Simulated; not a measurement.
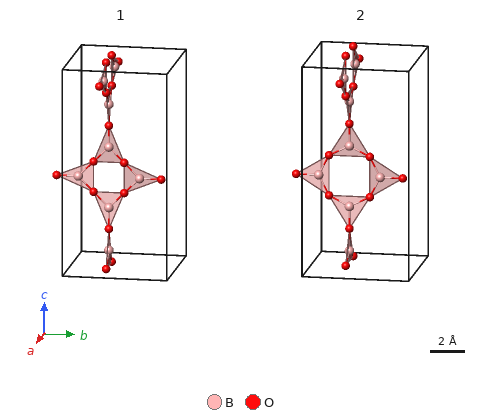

Two geometries of a crystal of B₂O₃ (a generated structure, set up in P4_2/mmc) (coarse preliminary run), drawn at one scale. One is the start of a relaxation, the other its converged end. The picture is a polyhedral view of the cell of the calculation (origin shifted), seen slightly off an axis.

Computed with DFT PBE, scalar-relativistic, plane waves, PAW. (plane-wave cutoff 420 eV; k-point mesh 4 × 4 × 2; occupations gaussian; smearing width 0.1 eV; no spin polarisation; cell and atoms relaxed; force threshold 0.04 eV/Å; at most 70 steps)

> Which of the two is the end point?

Structure 2 is the relaxed one. The largest moves relative to the cell, 0.41 Å, are those of O atoms. By element the largest moves are O 0.41 Å, B 0.03 Å. Cell: a = b 6.277 → 6.401 Å (+2.0 %), c 12.553 → 12.756 Å (+1.6 %). Volume +5.7 %. Near-neighbour distances that change, for instance: O–O 1.839 → 2.446 Å, B–O 1.301 → 1.371 Å, B–O 1.299 → 1.351 Å. Among the angles between lasting bonds that change: O–B–O 90.0° → 126.7°, B–O–B 180.0° → 143.6°, O–B–O 90.0° → 126.2°. The space group stays P4_2/mmc (No. 131). Over 5 accepted moves (6 points after the start) the energy falls by 963 meV per atom. The largest force component goes from 9 to 0.014 eV/Å. The pressure goes from 19.16 to 0.20 GPa. At 1 point the geometry stayed and the basis and grid were re-selected for the new cell (energy shift of 3.7 meV per atom at most each time).

Time and hardware: the PBE cell relaxation behind this (20 atoms in its input) took 3.3 min of wall time on one thread of Intel Xeon Platinum 8488C (Sapphire Rapids), with a peak memory of 0.85 GiB. Command: `dft run input.yaml --threads 1 --pin off --max-ram 2560MiB --backend cpu --events-out ev --progress --plain --runs-dir out`. The host was shared, so the time is rough. The program was a development build.
